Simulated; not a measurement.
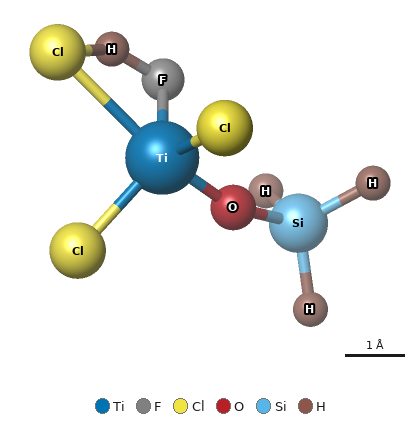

Figure 1. The starting structure (ball-and-stick view, seen at a tilt). Sticks mark near contacts. Bond lengths as drawn: Cl–H 1.55 Å, Cl–Ti 2.19 to 2.57 Å, F–H 1.17 Å, F–Ti 2.02 Å, H–Si 1.50 Å, O–Si 1.70 Å and O–Ti 1.76 Å.

# Molecular dynamics of TiSiH₄Cl₃OF (part 1 of 3)

The run: molecular dynamics of TiSiH₄Cl₃OF. Method and program: RKS PBE/def2-SVP.

It belongs to a series of runs on one base structure; here: dynamics from the highest image of the converged band.

### Input
```yaml
crystal:
  periodic: [false, false, false]
  atoms:
    - { symbol: Ti, position_ang: [0.159876, 0.209943, -0.042525] }
    - { symbol: F, position_ang: [-0.1726, 0.137131, 1.945482] }
    - { symbol: Cl, position_ang: [1.981822, -0.334176, -1.132976] }
    - { symbol: Cl, position_ang: [-1.070106, 1.564274, -1.239358] }
    - { symbol: O, position_ang: [-0.750162, -1.290935, -0.112739] }
    - { symbol: Si, position_ang: [-1.712577, -2.57387, 0.455566] }
    - { symbol: H, position_ang: [-1.286239, -2.914846, 1.852966] }
    - { symbol: H, position_ang: [-3.145887, -2.131437, 0.430649] }
    - { symbol: H, position_ang: [-1.502882, -3.742198, -0.460621] }
    - { symbol: Cl, position_ang: [1.383422, 2.079966, 1.222135] }
    - { symbol: H, position_ang: [0.512235, 1.081948, 2.017322] }
basis:
  gaussian: { orbitals: def2-SVP }
hamiltonian:
  xc: pbe
md:
  timestep: 0.5
  n_steps: 200
  ensemble: nve
  temperature: 300.0
  initial_velocities: maxwell_boltzmann
  seed: 11955
```

Run on 4 threads of Intel Xeon (Sapphire Rapids), 32 GiB of memory available, shared host.

Launch command:
```bash
dft run input.yaml --threads 4 --pin off --max-ram 5120MiB --backend cpu --events-out ev --progress --plain --runs-dir out
```

### What the program printed
```
Engine: dft, x86_64-unknown-linux-gnu
Functional definition: PBE
  parameter kappa = 0.804
  parameter beta = 0.06672455060314922
  exchange = pbe_x(kappa = kappa, mu = beta*pi^2/3)
  correlation = pbe_c(beta = beta)
1684 factors; their error is unknown
mean field evaluation 1: about -73338.9473 eV, gradient 6.7e1 eV
mean field evaluation 2: about -73072.4995 eV, gradient 3.6e2 eV
mean field evaluation 4: about -73309.7581 eV, gradient 1.5e2 eV
mean field evaluation 8: about -73347.0630 eV, gradient 7.0e-2 eV
mean field -73346.97393530 eV, -2695.4515757576 hartree, gradient 1.1e-5 eV, S^2 0.000000; 0 other end points of the search recorded, 0 dependent functions left out
the calculation of the forces begins
reference -73346.97403311 eV, -2695.4515793523 hartree; 54, 54 occupied and 97, 97 virtual orbitals, 1684 factors
md step     0: t =     0.00 fs  T =   300.0 K  F+E_penalty+E_count = -73346.97393530 eV  E_kin = 0.349002 eV  conserved = -73346.62493330 eV  (55 SCF iters)
these checks for a lower state are left out or cut short: starts, cluster_reference, orbital_swaps, neighbouring_geometries, increment
1684 factors; their error is unknown
mean field evaluation 16: about -73346.9721 eV, gradient 1.0e-1 eV
mean field -73346.97213322 eV, -2695.4515095325 hartree, gradient 1.8e-5 eV, S^2 0.000000; 0 other end points of the search recorded, 0 dependent functions left out
the calculation of the forces begins
reference -73346.97223105 eV, -2695.4515131276 hartree; 54, 54 occupied and 97, 97 virtual orbitals, 1684 factors
md step     1: t =     0.50 fs  T =   298.5 K  F+E_penalty+E_count = -73346.97213322 eV  E_kin = 0.347206 eV  conserved = -73346.62492751 eV  (34 SCF iters)
[... from here on the SCF iterations and repeated set-up lines of each step are left out, up to the last step ...]
md step     2: t =     1.00 fs  T =   294.2 K  F+E_penalty+E_count = -73346.96711977 eV  E_kin = 0.342216 eV  conserved = -73346.62490389 eV  (34 SCF iters)
md step     3: t =     1.50 fs  T =   287.5 K  F+E_penalty+E_count = -73346.95929137 eV  E_kin = 0.334426 eV  conserved = -73346.62486559 eV  (34 SCF iters)
md step     4: t =     2.00 fs  T =   278.9 K  F+E_penalty+E_count = -73346.94926999 eV  E_kin = 0.324452 eV  conserved = -73346.62481849 eV  (34 SCF iters)
md step     5: t =     2.50 fs  T =   269.1 K  F+E_penalty+E_count = -73346.93781702 eV  E_kin = 0.313049 eV  conserved = -73346.62476839 eV  (34 SCF iters)
md step     6: t =     3.00 fs  T =   258.8 K  F+E_penalty+E_count = -73346.92574214 eV  E_kin = 0.301021 eV  conserved = -73346.62472092 eV  (34 SCF iters)
md step     7: t =     3.50 fs  T =   248.5 K  F+E_penalty+E_count = -73346.91381486 eV  E_kin = 0.289135 eV  conserved = -73346.62468000 eV  (34 SCF iters)
md step     8: t =     4.00 fs  T =   239.0 K  F+E_penalty+E_count = -73346.90269221 eV  E_kin = 0.278042 eV  conserved = -73346.62464994 eV  (34 SCF iters)
md step     9: t =     4.50 fs  T =   230.6 K  F+E_penalty+E_count = -73346.89285974 eV  E_kin = 0.268227 eV  conserved = -73346.62463248 eV  (34 SCF iters)
md step    10: t =     5.00 fs  T =   223.5 K  F+E_penalty+E_count = -73346.88459869 eV  E_kin = 0.259970 eV  conserved = -73346.62462844 eV  (34 SCF iters)
md step    11: t =     5.50 fs  T =   217.8 K  F+E_penalty+E_count = -73346.87797448 eV  E_kin = 0.253337 eV  conserved = -73346.62463734 eV  (34 SCF iters)
md step    12: t =     6.00 fs  T =   213.3 K  F+E_penalty+E_count = -73346.87284821 eV  E_kin = 0.248192 eV  conserved = -73346.62465651 eV  (34 SCF iters)
md step    13: t =     6.50 fs  T =   209.9 K  F+E_penalty+E_count = -73346.86891411 eV  E_kin = 0.244231 eV  conserved = -73346.62468280 eV  (35 SCF iters)
md step    14: t =     7.00 fs  T =   207.2 K  F+E_penalty+E_count = -73346.86575496 eV  E_kin = 0.241043 eV  conserved = -73346.62471163 eV  (35 SCF iters)
md step    15: t =     7.50 fs  T =   204.7 K  F+E_penalty+E_count = -73346.86291501 eV  E_kin = 0.238178 eV  conserved = -73346.62473716 eV  (35 SCF iters)
md step    16: t =     8.00 fs  T =   202.2 K  F+E_penalty+E_count = -73346.85998437 eV  E_kin = 0.235229 eV  conserved = -73346.62475567 eV  (34 SCF iters)
md step    17: t =     8.50 fs  T =   199.3 K  F+E_penalty+E_count = -73346.85667367 eV  E_kin = 0.231912 eV  conserved = -73346.62476188 eV  (34 SCF iters)
md step    18: t =     9.00 fs  T =   196.1 K  F+E_penalty+E_count = -73346.85288188 eV  E_kin = 0.228127 eV  conserved = -73346.62475514 eV  (34 SCF iters)
md step    19: t =     9.50 fs  T =   192.5 K  F+E_penalty+E_count = -73346.84872347 eV  E_kin = 0.223987 eV  conserved = -73346.62473607 eV  (35 SCF iters)
md step    20: t =    10.00 fs  T =   188.9 K  F+E_penalty+E_count = -73346.84451647 eV  E_kin = 0.219810 eV  conserved = -73346.62470670 eV  (34 SCF iters)
md step    21: t =    10.50 fs  T =   185.7 K  F+E_penalty+E_count = -73346.84072761 eV  E_kin = 0.216054 eV  conserved = -73346.62467411 eV  (34 SCF iters)
md step    22: t =    11.00 fs  T =   183.3 K  F+E_penalty+E_count = -73346.83786972 eV  E_kin = 0.213224 eV  conserved = -73346.62464606 eV  (34 SCF iters)
md step    23: t =    11.50 fs  T =   182.0 K  F+E_penalty+E_count = -73346.83638140 eV  E_kin = 0.211752 eV  conserved = -73346.62462982 eV  (34 SCF iters)
md step    24: t =    12.00 fs  T =   182.1 K  F+E_penalty+E_count = -73346.83651305 eV  E_kin = 0.211882 eV  conserved = -73346.62463062 eV  (35 SCF iters)
md step    25: t =    12.50 fs  T =   183.6 K  F+E_penalty+E_count = -73346.83824790 eV  E_kin = 0.213599 eV  conserved = -73346.62464904 eV  (34 SCF iters)
md step    26: t =    13.00 fs  T =   186.2 K  F+E_penalty+E_count = -73346.84128592 eV  E_kin = 0.216603 eV  conserved = -73346.62468330 eV  (34 SCF iters)
md step    27: t =    13.50 fs  T =   189.4 K  F+E_penalty+E_count = -73346.84508699 eV  E_kin = 0.220361 eV  conserved = -73346.62472614 eV  (34 SCF iters)
md step    28: t =    14.00 fs  T =   192.7 K  F+E_penalty+E_count = -73346.84897488 eV  E_kin = 0.224206 eV  conserved = -73346.62476922 eV  (34 SCF iters)
md step    29: t =    14.50 fs  T =   195.5 K  F+E_penalty+E_count = -73346.85226637 eV  E_kin = 0.227462 eV  conserved = -73346.62480453 eV  (35 SCF iters)
md step    30: t =    15.00 fs  T =   197.3 K  F+E_penalty+E_count = -73346.85439716 eV  E_kin = 0.229571 eV  conserved = -73346.62482606 eV  (34 SCF iters)
md step    31: t =    15.50 fs  T =   197.9 K  F+E_penalty+E_count = -73346.85501689 eV  E_kin = 0.230186 eV  conserved = -73346.62483116 eV  (28 SCF iters)
md step    32: t =    16.00 fs  T =   197.0 K  F+E_penalty+E_count = -73346.85403528 eV  E_kin = 0.229215 eV  conserved = -73346.62482062 eV  (34 SCF iters)
md step    33: t =    16.50 fs  T =   195.0 K  F+E_penalty+E_count = -73346.85161583 eV  E_kin = 0.226819 eV  conserved = -73346.62479724 eV  (34 SCF iters)
md step    34: t =    17.00 fs  T =   192.0 K  F+E_penalty+E_count = -73346.84812716 eV  E_kin = 0.223362 eV  conserved = -73346.62476549 eV  (34 SCF iters)
md step    35: t =    17.50 fs  T =   188.5 K  F+E_penalty+E_count = -73346.84406563 eV  E_kin = 0.219334 eV  conserved = -73346.62473170 eV  (35 SCF iters)
md step    36: t =    18.00 fs  T =   185.0 K  F+E_penalty+E_count = -73346.83996280 eV  E_kin = 0.215261 eV  conserved = -73346.62470148 eV  (35 SCF iters)
md step    37: t =    18.50 fs  T =   181.9 K  F+E_penalty+E_count = -73346.83629786 eV  E_kin = 0.211618 eV  conserved = -73346.62467937 eV  (35 SCF iters)
md step    38: t =    19.00 fs  T =   179.4 K  F+E_penalty+E_count = -73346.83342429 eV  E_kin = 0.208756 eV  conserved = -73346.62466862 eV  (34 SCF iters)
md step    39: t =    19.50 fs  T =   177.8 K  F+E_penalty+E_count = -73346.83151766 eV  E_kin = 0.206847 eV  conserved = -73346.62467048 eV  (34 SCF iters)
md step    40: t =    20.00 fs  T =   177.0 K  F+E_penalty+E_count = -73346.83055110 eV  E_kin = 0.205866 eV  conserved = -73346.62468551 eV  (34 SCF iters)
md step    41: t =    20.50 fs  T =   176.7 K  F+E_penalty+E_count = -73346.83029455 eV  E_kin = 0.205583 eV  conserved = -73346.62471163 eV  (34 SCF iters)
md step    42: t =    21.00 fs  T =   176.7 K  F+E_penalty+E_count = -73346.83034406 eV  E_kin = 0.205598 eV  conserved = -73346.62474561 eV  (34 SCF iters)
md step    43: t =    21.50 fs  T =   176.6 K  F+E_penalty+E_count = -73346.83017455 eV  E_kin = 0.205392 eV  conserved = -73346.62478298 eV  (34 SCF iters)
md step    44: t =    22.00 fs  T =   175.7 K  F+E_penalty+E_count = -73346.82921421 eV  E_kin = 0.204397 eV  conserved = -73346.62481756 eV  (34 SCF iters)
md step    45: t =    22.50 fs  T =   173.7 K  F+E_penalty+E_count = -73346.82693764 eV  E_kin = 0.202094 eV  conserved = -73346.62484324 eV  (34 SCF iters)
md step    46: t =    23.00 fs  T =   170.3 K  F+E_penalty+E_count = -73346.82296484 eV  E_kin = 0.198111 eV  conserved = -73346.62485388 eV  (34 SCF iters)
md step    47: t =    23.50 fs  T =   165.3 K  F+E_penalty+E_count = -73346.81715570 eV  E_kin = 0.192311 eV  conserved = -73346.62484424 eV  (34 SCF iters)
md step    48: t =    24.00 fs  T =   158.9 K  F+E_penalty+E_count = -73346.80968398 eV  E_kin = 0.184870 eV  conserved = -73346.62481351 eV  (29 SCF iters)
md step    49: t =    24.50 fs  T =   151.5 K  F+E_penalty+E_count = -73346.80106208 eV  E_kin = 0.176299 eV  conserved = -73346.62476279 eV  (34 SCF iters)
md step    50: t =    25.00 fs  T =   143.9 K  F+E_penalty+E_count = -73346.79211188 eV  E_kin = 0.167414 eV  conserved = -73346.62469831 eV  (34 SCF iters)
md step    51: t =    25.50 fs  T =   136.9 K  F+E_penalty+E_count = -73346.78386432 eV  E_kin = 0.159234 eV  conserved = -73346.62463031 eV  (34 SCF iters)
md step    52: t =    26.00 fs  T =   131.4 K  F+E_penalty+E_count = -73346.77739942 eV  E_kin = 0.152829 eV  conserved = -73346.62457059 eV  (34 SCF iters)
md step    53: t =    26.50 fs  T =   128.2 K  F+E_penalty+E_count = -73346.77365657 eV  E_kin = 0.149125 eV  conserved = -73346.62453132 eV  (27 SCF iters)
md step    54: t =    27.00 fs  T =   127.8 K  F+E_penalty+E_count = -73346.77325193 eV  E_kin = 0.148731 eV  conserved = -73346.62452063 eV  (27 SCF iters)
md step    55: t =    27.50 fs  T =   130.5 K  F+E_penalty+E_count = -73346.77635265 eV  E_kin = 0.151812 eV  conserved = -73346.62454089 eV  (28 SCF iters)
md step    56: t =    28.00 fs  T =   135.9 K  F+E_penalty+E_count = -73346.78263878 eV  E_kin = 0.158051 eV  conserved = -73346.62458819 eV  (28 SCF iters)
md step    57: t =    28.50 fs  T =   143.3 K  F+E_penalty+E_count = -73346.79136205 eV  E_kin = 0.166709 eV  conserved = -73346.62465290 eV  (35 SCF iters)
md step    58: t =    29.00 fs  T =   151.9 K  F+E_penalty+E_count = -73346.80148859 eV  E_kin = 0.176764 eV  conserved = -73346.62472439 eV  (35 SCF iters)
md step    59: t =    29.50 fs  T =   160.8 K  F+E_penalty+E_count = -73346.81188036 eV  E_kin = 0.187090 eV  conserved = -73346.62479001 eV  (34 SCF iters)
md step    60: t =    30.00 fs  T =   169.0 K  F+E_penalty+E_count = -73346.82148467 eV  E_kin = 0.196644 eV  conserved = -73346.62484035 eV  (34 SCF iters)
md step    61: t =    30.50 fs  T =   175.9 K  F+E_penalty+E_count = -73346.82948447 eV  E_kin = 0.204615 eV  conserved = -73346.62486983 eV  (34 SCF iters)
md step    62: t =    31.00 fs  T =   181.0 K  F+E_penalty+E_count = -73346.83539052 eV  E_kin = 0.210513 eV  conserved = -73346.62487709 eV  (34 SCF iters)
md step    63: t =    31.50 fs  T =   184.1 K  F+E_penalty+E_count = -73346.83906907 eV  E_kin = 0.214204 eV  conserved = -73346.62486497 eV  (34 SCF iters)
md step    64: t =    32.00 fs  T =   185.6 K  F+E_penalty+E_count = -73346.84070833 eV  E_kin = 0.215872 eV  conserved = -73346.62483640 eV  (34 SCF iters)
md step    65: t =    32.50 fs  T =   185.6 K  F+E_penalty+E_count = -73346.84075176 eV  E_kin = 0.215953 eV  conserved = -73346.62479839 eV  (34 SCF iters)
md step    66: t =    33.00 fs  T =   184.8 K  F+E_penalty+E_count = -73346.83979906 eV  E_kin = 0.215042 eV  conserved = -73346.62475690 eV  (29 SCF iters)
md step    67: t =    33.50 fs  T =   183.8 K  F+E_penalty+E_count = -73346.83850782 eV  E_kin = 0.213790 eV  conserved = -73346.62471792 eV  (34 SCF iters)
md step    68: t =    34.00 fs  T =   182.9 K  F+E_penalty+E_count = -73346.83750012 eV  E_kin = 0.212814 eV  conserved = -73346.62468636 eV  (34 SCF iters)
md step    69: t =    34.50 fs  T =   182.8 K  F+E_penalty+E_count = -73346.83728470 eV  E_kin = 0.212620 eV  conserved = -73346.62466487 eV  (34 SCF iters)
md step    70: t =    35.00 fs  T =   183.6 K  F+E_penalty+E_count = -73346.83820239 eV  E_kin = 0.213546 eV  conserved = -73346.62465624 eV  (34 SCF iters)
md step    71: t =    35.50 fs  T =   185.4 K  F+E_penalty+E_count = -73346.84038807 eV  E_kin = 0.215727 eV  conserved = -73346.62466150 eV  (34 SCF iters)
md step    72: t =    36.00 fs  T =   188.3 K  F+E_penalty+E_count = -73346.84375592 eV  E_kin = 0.219075 eV  conserved = -73346.62468094 eV  (33 SCF iters)
md step    73: t =    36.50 fs  T =   191.9 K  F+E_penalty+E_count = -73346.84800051 eV  E_kin = 0.223288 eV  conserved = -73346.62471246 eV  (34 SCF iters)
md step    74: t =    37.00 fs  T =   195.9 K  F+E_penalty+E_count = -73346.85262041 eV  E_kin = 0.227866 eV  conserved = -73346.62475466 eV  (34 SCF iters)
md step    75: t =    37.50 fs  T =   199.6 K  F+E_penalty+E_count = -73346.85695326 eV  E_kin = 0.232149 eV  conserved = -73346.62480432 eV  (34 SCF iters)
md step    76: t =    38.00 fs  T =   202.3 K  F+E_penalty+E_count = -73346.86023197 eV  E_kin = 0.235375 eV  conserved = -73346.62485701 eV  (34 SCF iters)
md step    77: t =    38.50 fs  T =   203.5 K  F+E_penalty+E_count = -73346.86166043 eV  E_kin = 0.236754 eV  conserved = -73346.62490680 eV  (34 SCF iters)
md step    78: t =    39.00 fs  T =   202.5 K  F+E_penalty+E_count = -73346.86051182 eV  E_kin = 0.235567 eV  conserved = -73346.62494519 eV  (33 SCF iters)
md step    79: t =    39.50 fs  T =   198.8 K  F+E_penalty+E_count = -73346.85625703 eV  E_kin = 0.231293 eV  conserved = -73346.62496407 eV  (34 SCF iters)
md step    80: t =    40.00 fs  T =   192.3 K  F+E_penalty+E_count = -73346.84870944 eV  E_kin = 0.223757 eV  conserved = -73346.62495256 eV  (34 SCF iters)
md step    81: t =    40.50 fs  T =   183.3 K  F+E_penalty+E_count = -73346.83818126 eV  E_kin = 0.213279 eV  conserved = -73346.62490213 eV  (34 SCF iters)
md step    82: t =    41.00 fs  T =   172.6 K  F+E_penalty+E_count = -73346.82559788 eV  E_kin = 0.200787 eV  conserved = -73346.62481127 eV  (34 SCF iters)
md step    83: t =    41.50 fs  T =   161.4 K  F+E_penalty+E_count = -73346.81249742 eV  E_kin = 0.187806 eV  conserved = -73346.62469143 eV  (34 SCF iters)
md step    84: t =    42.00 fs  T =   151.5 K  F+E_penalty+E_count = -73346.80083152 eV  E_kin = 0.176262 eV  conserved = -73346.62456967 eV  (30 SCF iters)
md step    85: t =    42.50 fs  T =   144.5 K  F+E_penalty+E_count = -73346.79253584 eV  E_kin = 0.168052 eV  conserved = -73346.62448349 eV  (34 SCF iters)
md step    86: t =    43.00 fs  T =   141.4 K  F+E_penalty+E_count = -73346.78895738 eV  E_kin = 0.164493 eV  conserved = -73346.62446483 eV  (34 SCF iters)
md step    87: t =    43.50 fs  T =   142.6 K  F+E_penalty+E_count = -73346.79036771 eV  E_kin = 0.165841 eV  conserved = -73346.62452655 eV  (34 SCF iters)
md step    88: t =    44.00 fs  T =   147.1 K  F+E_penalty+E_count = -73346.79579947 eV  E_kin = 0.171151 eV  conserved = -73346.62464877 eV  (34 SCF iters)
md step    89: t =    44.50 fs  T =   153.5 K  F+E_penalty+E_count = -73346.80333804 eV  E_kin = 0.178546 eV  conserved = -73346.62479172 eV  (34 SCF iters)
md step    90: t =    45.00 fs  T =   159.7 K  F+E_penalty+E_count = -73346.81073035 eV  E_kin = 0.185818 eV  conserved = -73346.62491232 eV  (34 SCF iters)
md step    91: t =    45.50 fs  T =   164.2 K  F+E_penalty+E_count = -73346.81604608 eV  E_kin = 0.191065 eV  conserved = -73346.62498133 eV  (34 SCF iters)
md step    92: t =    46.00 fs  T =   166.0 K  F+E_penalty+E_count = -73346.81813747 eV  E_kin = 0.193147 eV  conserved = -73346.62499005 eV  (34 SCF iters)
md step    93: t =    46.50 fs  T =   164.9 K  F+E_penalty+E_count = -73346.81679365 eV  E_kin = 0.191847 eV  conserved = -73346.62494687 eV  (34 SCF iters)
md step    94: t =    47.00 fs  T =   161.4 K  F+E_penalty+E_count = -73346.81263196 eV  E_kin = 0.187762 eV  conserved = -73346.62486999 eV  (34 SCF iters)
md step    95: t =    47.50 fs  T =   156.5 K  F+E_penalty+E_count = -73346.80683346 eV  E_kin = 0.182057 eV  conserved = -73346.62477661 eV  (34 SCF iters)
md step    96: t =    48.00 fs  T =   151.4 K  F+E_penalty+E_count = -73346.80084497 eV  E_kin = 0.176159 eV  conserved = -73346.62468594 eV  (35 SCF iters)
md step    97: t =    48.50 fs  T =   147.4 K  F+E_penalty+E_count = -73346.79609209 eV  E_kin = 0.171481 eV  conserved = -73346.62461144 eV  (35 SCF iters)
md step    98: t =    49.00 fs  T =   145.4 K  F+E_penalty+E_count = -73346.79375574 eV  E_kin = 0.169193 eV  conserved = -73346.62456294 eV  (28 SCF iters)
md step    99: t =    49.50 fs  T =   146.2 K  F+E_penalty+E_count = -73346.79460761 eV  E_kin = 0.170060 eV  conserved = -73346.62454757 eV  (27 SCF iters)
md step   100: t =    50.00 fs  T =   149.9 K  F+E_penalty+E_count = -73346.79889930 eV  E_kin = 0.174331 eV  conserved = -73346.62456798 eV  (34 SCF iters)
md step   101: t =    50.50 fs  T =   156.2 K  F+E_penalty+E_count = -73346.80630914 eV  E_kin = 0.181685 eV  conserved = -73346.62462457 eV  (34 SCF iters)
md step   102: t =    51.00 fs  T =   164.4 K  F+E_penalty+E_count = -73346.81594278 eV  E_kin = 0.191229 eV  conserved = -73346.62471368 eV  (29 SCF iters)
md step   103: t =    51.50 fs  T =   173.3 K  F+E_penalty+E_count = -73346.82640679 eV  E_kin = 0.201581 eV  conserved = -73346.62482548 eV  (34 SCF iters)
md step   104: t =    52.00 fs  T =   181.4 K  F+E_penalty+E_count = -73346.83597957 eV  E_kin = 0.211038 eV  conserved = -73346.62494185 eV  (34 SCF iters)
md step   105: t =    52.50 fs  T =   187.3 K  F+E_penalty+E_count = -73346.84290391 eV  E_kin = 0.217867 eV  conserved = -73346.62503702 eV  (33 SCF iters)
md step   106: t =    53.00 fs  T =   189.7 K  F+E_penalty+E_count = -73346.84579439 eV  E_kin = 0.220713 eV  conserved = -73346.62508122 eV  (34 SCF iters)
```

The PBE/def2-SVP dynamics run behind this (11 atoms in its input) took 5.3 min (wall time) on 4 threads of Intel Xeon Platinum 8488C (Sapphire Rapids). The machine was shared, so the time is rough. The program was a development build.
